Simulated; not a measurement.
## Molecular dynamics of Si₂H₂ (part 2 of 2)

The same run, continued: Si₂H₂; RKS PBE0-D4/def2-SVP.

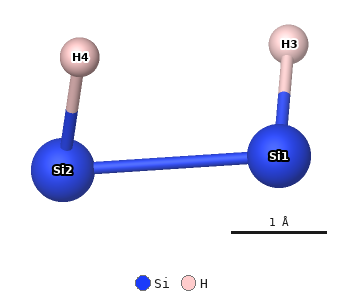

**Figure 1.** The geometry at step 27 of the log (ball-and-stick view, seen at a tilt; atoms are numbered from 1 in the order of the input).

**Trajectory as extended XYZ, continued**
```
4
Properties=species:S:1:pos:R:3:forces:R:3 step=13 time_fs=13.0 energy=-15772.46189 temperature=153.9
Si    0.2070   -0.1655    1.1771   -0.3622   0.0277   0.1089
Si   -1.0013    0.0226   -0.7466    0.2321   0.8947   0.0125
H     1.1028   -1.2711    0.6598    0.3392  -0.0200  -0.1564
H    -0.2710    1.4423   -0.9752   -0.2091  -0.9024   0.0350
4
Properties=species:S:1:pos:R:3:forces:R:3 step=14 time_fs=14.0 energy=-15772.47707 temperature=169.4
Si    0.2071   -0.1621    1.1760   -0.3573   0.0243   0.1005
Si   -1.0025    0.0193   -0.7489    0.1900   0.7746   0.0387
H     1.1163   -1.2564    0.6553    0.3241  -0.0086  -0.1573
H    -0.2682    1.4261   -0.9680   -0.1568  -0.7903   0.0181
4
Properties=species:S:1:pos:R:3:forces:R:3 step=15 time_fs=15.0 energy=-15772.49805 temperature=202.5
Si    0.2069   -0.1592    1.1746   -0.3092  -0.0246   0.0722
Si   -1.0037    0.0166   -0.7509    0.1050   0.5630   0.0768
H     1.1345   -1.2426    0.6493    0.2640   0.0464  -0.1362
H    -0.2682    1.4020   -0.9619   -0.0597  -0.5848  -0.0129
4
Properties=species:S:1:pos:R:3:forces:R:3 step=16 time_fs=16.0 energy=-15772.51638 temperature=246.9
Si    0.2066   -0.1561    1.1729   -0.2400  -0.0856   0.0434
Si   -1.0050    0.0139   -0.7526   -0.0179   0.2879   0.1159
H     1.1534   -1.2277    0.6384    0.1856   0.1135  -0.1082
H    -0.2681    1.3728   -0.9573    0.0722  -0.3158  -0.0510
4
Properties=species:S:1:pos:R:3:forces:R:3 step=17 time_fs=17.0 energy=-15772.52777 temperature=245.6
Si    0.2064   -0.1530    1.1711   -0.1443  -0.1575   0.0079
Si   -1.0060    0.0109   -0.7540   -0.1432   0.0172   0.1435
H     1.1746   -1.2117    0.6245    0.0833   0.1953  -0.0705
H    -0.2643    1.3439   -0.9553    0.2042  -0.0550  -0.0809
4
Properties=species:S:1:pos:R:3:forces:R:3 step=18 time_fs=18.0 energy=-15772.53381 temperature=248.0
Si    0.2060   -0.1499    1.1696   -0.0439  -0.2181  -0.0323
Si   -1.0072    0.0081   -0.7555   -0.2509  -0.2186   0.1620
H     1.1970   -1.1939    0.6099   -0.0249   0.2697  -0.0317
H    -0.2562    1.3174   -0.9563    0.3197   0.1670  -0.0980
4
Properties=species:S:1:pos:R:3:forces:R:3 step=19 time_fs=19.0 energy=-15772.53702 temperature=253.3
Si    0.2060   -0.1472    1.1680    0.0339  -0.2473  -0.0705
Si   -1.0091    0.0056   -0.7572   -0.3417  -0.4215   0.1791
H     1.2186   -1.1732    0.5947   -0.1140   0.3152  -0.0033
H    -0.2450    1.2925   -0.9578    0.4217   0.3536  -0.1053
4
Properties=species:S:1:pos:R:3:forces:R:3 step=20 time_fs=20.0 energy=-15772.54023 temperature=288.4
Si    0.2063   -0.1449    1.1661    0.1020  -0.2571  -0.1066
Si   -1.0113    0.0029   -0.7589   -0.4073  -0.5703   0.1850
H     1.2396   -1.1508    0.5785   -0.1930   0.3435   0.0202
H    -0.2291    1.2693   -0.9591    0.4983   0.4839  -0.0986
4
Properties=species:S:1:pos:R:3:forces:R:3 step=21 time_fs=21.0 energy=-15772.54570 temperature=296.9
Si    0.2066   -0.1432    1.1638    0.1650  -0.2502  -0.1430
Si   -1.0138    0.0001   -0.7608   -0.4343  -0.6491   0.1762
H     1.2607   -1.1265    0.5627   -0.2656   0.3570   0.0408
H    -0.2087    1.2483   -0.9615    0.5349   0.5423  -0.0740
4
Properties=species:S:1:pos:R:3:forces:R:3 step=22 time_fs=22.0 energy=-15772.55647 temperature=334.4
Si    0.2071   -0.1420    1.1609    0.2064  -0.2107  -0.1697
Si   -1.0164   -0.0023   -0.7629   -0.3988  -0.6257   0.1449
H     1.2816   -1.0987    0.5491   -0.3122   0.3394   0.0494
H    -0.1829    1.2321   -0.9653    0.5046   0.4971  -0.0246
4
Properties=species:S:1:pos:R:3:forces:R:3 step=23 time_fs=23.0 energy=-15772.57291 temperature=386.0
Si    0.2079   -0.1413    1.1574    0.2034  -0.1221  -0.1745
Si   -1.0186   -0.0045   -0.7650   -0.2958  -0.5004   0.0892
H     1.2992   -1.0661    0.5366   -0.3075   0.2743   0.0338
H    -0.1498    1.2204   -0.9693    0.4000   0.3483   0.0515
4
Properties=species:S:1:pos:R:3:forces:R:3 step=24 time_fs=24.0 energy=-15772.58884 temperature=449.2
Si    0.2088   -0.1407    1.1541    0.1622   0.0025  -0.1665
Si   -1.0206   -0.0070   -0.7672   -0.1478  -0.3256   0.0233
H     1.3132   -1.0290    0.5232   -0.2610   0.1743  -0.0011
H    -0.1105    1.2102   -0.9732    0.2466   0.1488   0.1443
4
Properties=species:S:1:pos:R:3:forces:R:3 step=25 time_fs=25.0 energy=-15772.59858 temperature=482.0
Si    0.2093   -0.1397    1.1512    0.1045   0.1393  -0.1555
Si   -1.0227   -0.0097   -0.7694    0.0258  -0.1353  -0.0456
H     1.3244   -0.9897    0.5091   -0.1940   0.0617  -0.0441
H    -0.0666    1.2002   -0.9756    0.0638  -0.0657   0.2452
4
Properties=species:S:1:pos:R:3:forces:R:3 step=26 time_fs=26.0 energy=-15772.59994 temperature=449.6
Si    0.2094   -0.1382    1.1486    0.0421   0.2704  -0.1490
Si   -1.0245   -0.0126   -0.7717    0.1969   0.0334  -0.1049
H     1.3337   -0.9511    0.4958   -0.1202  -0.0475  -0.0873
H    -0.0214    1.1898   -0.9743   -0.1188  -0.2563   0.3413
4
Properties=species:S:1:pos:R:3:forces:R:3 step=27 time_fs=27.0 energy=-15772.59464 temperature=387.4
Si    0.2095   -0.1368    1.1465   -0.0140   0.3833  -0.1543
Si   -1.0264   -0.0157   -0.7737    0.3465   0.1601  -0.1455
H     1.3426   -0.9142    0.4830   -0.0535  -0.1425  -0.1233
H     0.0204    1.1791   -0.9686   -0.2790  -0.4009   0.4231
4
Properties=species:S:1:pos:R:3:forces:R:3 step=28 time_fs=28.0 energy=-15772.58793 temperature=372.4
Si    0.2097   -0.1352    1.1445   -0.0474   0.4659  -0.1827
Si   -1.0287   -0.0188   -0.7757    0.4654   0.2407  -0.1633
H     1.3518   -0.8809    0.4702   -0.0130  -0.2107  -0.1418
H     0.0579    1.1667   -0.9570   -0.4050  -0.4959   0.4879
4
Properties=species:S:1:pos:R:3:forces:R:3 step=29 time_fs=29.0 energy=-15772.58479 temperature=365.9
Si    0.2100   -0.1330    1.1424   -0.0532   0.5203  -0.2365
Si   -1.0310   -0.0217   -0.7774    0.5455   0.2712  -0.1603
H     1.3622   -0.8504    0.4585   -0.0024  -0.2544  -0.1399
H     0.0917    1.1501   -0.9393   -0.4899  -0.5370   0.5368
4
Properties=species:S:1:pos:R:3:forces:R:3 step=30 time_fs=30.0 energy=-15772.58854 temperature=369.5
Si    0.2102   -0.1304    1.1403   -0.0188   0.5442  -0.3133
Si   -1.0327   -0.0245   -0.7785    0.5777   0.2505  -0.1458
H     1.3747   -0.8219    0.4466   -0.0307  -0.2727  -0.1126
H     0.1209    1.1283   -0.9163   -0.5282  -0.5220   0.5718
4
Properties=species:S:1:pos:R:3:forces:R:3 step=31 time_fs=31.0 energy=-15772.59893 temperature=391.7
Si    0.2103   -0.1273    1.1386    0.0521   0.5396  -0.4200
Si   -1.0339   -0.0270   -0.7799    0.5713   0.1872  -0.1163
H     1.3888   -0.7950    0.4332   -0.0999  -0.2683  -0.0593
H     0.1451    1.1014   -0.8892   -0.5235  -0.4585   0.5957
4
Properties=species:S:1:pos:R:3:forces:R:3 step=32 time_fs=32.0 energy=-15772.61444 temperature=433.0
Si    0.2106   -0.1237    1.1374    0.1382   0.5178  -0.5520
Si   -1.0350   -0.0293   -0.7814    0.5315   0.0900  -0.0698
H     1.4038   -0.7695    0.4195   -0.1919  -0.2521   0.0101
H     0.1645    1.0708   -0.8569   -0.4778  -0.3556   0.6117
4
Properties=species:S:1:pos:R:3:forces:R:3 step=33 time_fs=33.0 energy=-15772.63479 temperature=437.6
Si    0.2119   -0.1199    1.1364    0.1980   0.4986  -0.6853
Si   -1.0357   -0.0315   -0.7825    0.4637  -0.0265  -0.0098
H     1.4162   -0.7467    0.4059   -0.2653  -0.2429   0.0719
H     0.1794    1.0388   -0.8178   -0.3963  -0.2292   0.6232
4
Properties=species:S:1:pos:R:3:forces:R:3 step=34 time_fs=34.0 energy=-15772.65812 temperature=423.6
Si    0.2136   -0.1163    1.1353    0.2204   0.4869  -0.8072
Si   -1.0359   -0.0337   -0.7835    0.3874  -0.1401   0.0555
H     1.4240   -0.7282    0.3932   -0.3070  -0.2442   0.1173
H     0.1920    1.0078   -0.7741   -0.3008  -0.1026   0.6344
4
Properties=species:S:1:pos:R:3:forces:R:3 step=35 time_fs=35.0 energy=-15772.68563 temperature=487.3
Si    0.2153   -0.1125    1.1338    0.2298   0.4703  -0.9204
Si   -1.0356   -0.0354   -0.7845    0.3097  -0.2427   0.1175
H     1.4275   -0.7146    0.3791   -0.3378  -0.2444   0.1571
H     0.2032    0.9784   -0.7246   -0.2017   0.0168   0.6457
4
Properties=species:S:1:pos:R:3:forces:R:3 step=36 time_fs=36.0 energy=-15772.71934 temperature=551.5
Si    0.2169   -0.1086    1.1320    0.2050   0.4552  -1.0168
Si   -1.0353   -0.0372   -0.7854    0.2559  -0.3165   0.1834
H     1.4271   -0.7040    0.3659   -0.3402  -0.2505   0.1808
H     0.2137    0.9521   -0.6669   -0.1207   0.1117   0.6527
4
Properties=species:S:1:pos:R:3:forces:R:3 step=37 time_fs=37.0 energy=-15772.76049 temperature=647.4
Si    0.2186   -0.1047    1.1304    0.1141   0.4492  -1.0743
Si   -1.0348   -0.0393   -0.7866    0.2461  -0.3491   0.2636
H     1.4222   -0.6966    0.3586   -0.2859  -0.2742   0.1696
H     0.2245    0.9289   -0.6009   -0.0742   0.1742   0.6410
4
Properties=species:S:1:pos:R:3:forces:R:3 step=38 time_fs=38.0 energy=-15772.80519 temperature=737.4
Si    0.2201   -0.1006    1.1291   -0.0281   0.4391  -1.0769
Si   -1.0341   -0.0418   -0.7878    0.2845  -0.3410   0.3581
H     1.4127   -0.6926    0.3556   -0.1863  -0.3144   0.1294
H     0.2366    0.9073   -0.5280   -0.0701   0.2163   0.5894
4
Properties=species:S:1:pos:R:3:forces:R:3 step=39 time_fs=39.0 energy=-15772.84544 temperature=829.7
Si    0.2214   -0.0961    1.1279   -0.1870   0.3959  -1.0121
Si   -1.0333   -0.0442   -0.7892    0.3677  -0.2996   0.4661
H     1.4012   -0.6896    0.3528   -0.0734  -0.3610   0.0790
H     0.2487    0.8878   -0.4488   -0.1072   0.2647   0.4670
4
Properties=species:S:1:pos:R:3:forces:R:3 step=40 time_fs=40.0 energy=-15772.87148 temperature=902.2
Si    0.2230   -0.0912    1.1265   -0.3437   0.2895  -0.8622
Si   -1.0329   -0.0466   -0.7905    0.4879  -0.2337   0.5901
H     1.3897   -0.6887    0.3494    0.0315  -0.4051   0.0295
H     0.2603    0.8702   -0.3649   -0.1758   0.3493   0.2426
```

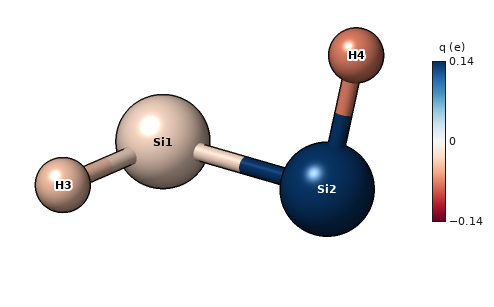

**Figure 2.** Mulliken charges, as the colour of each atom (ball-and-stick view, seen at a tilt; atoms are numbered from 1 in the order of the input). By element: Si −0.03 to +0.14 and H −0.07 to −0.04 e.

The run was set up as follows.

**Input**
```yaml
crystal:
  periodic: [false, false, false]
  atoms:
    - {symbol: Si, position_ang: [0.196490, -0.217120, 1.182350]}
    - {symbol: Si, position_ang: [-0.979120, 0.078030, -0.714810]}
    - {symbol: H, position_ang: [1.133230, -1.265020, 0.619860]}
    - {symbol: H, position_ang: [-0.350600, 1.404110, -1.087400]}
basis:
  gaussian: {orbitals: def2-SVP}
hamiltonian: {xc: pbe0, dispersion: d4}
md: {n_steps: 40, timestep: 1.0, temperature: 300, ensemble: nvt_langevin, seed: 843, friction: 0.01, initial_velocities: maxwell_boltzmann}
```

Command:
```bash
dft run in.yaml --threads 2 --pin off --events-out ev --progress --plain --max-ram 3481MiB
```

**Key numbers**

| quantity | value |
| --- | --- |
| outcome | finished |
| mean temperature over the second half | 477 K |
| trajectory | 40 steps, 40 fs |
| ensemble | nvt_langevin |
| temperature in the input | 300 K |
| time step | 1.0 fs |
| potential energy (last step) | −15772.8715 eV |
| mean-field energy (last step) | −15772.7994 eV |
| dispersion energy (last step) | −0.0721 eV |
| SCF solution under orbital rotations (last step) | stable |
| largest force (length of the vector) (last step) | 0.972 eV/Å |
| dipole moment (last step) | 0.76 D |
| hardware | 2 threads of AMD EPYC, 180 GiB of memory available, shared host |
| wall time | 77 s (CPU time 80 s) |
| peak memory | 0.1 GiB |

So short a trajectory is not equilibrated. The logged temperature at the start can lie below the typed one, since it is counted over all degrees of freedom. The mean temperature stays far from the 300 K of the thermostat over the second half: the run isn't equilibrated.
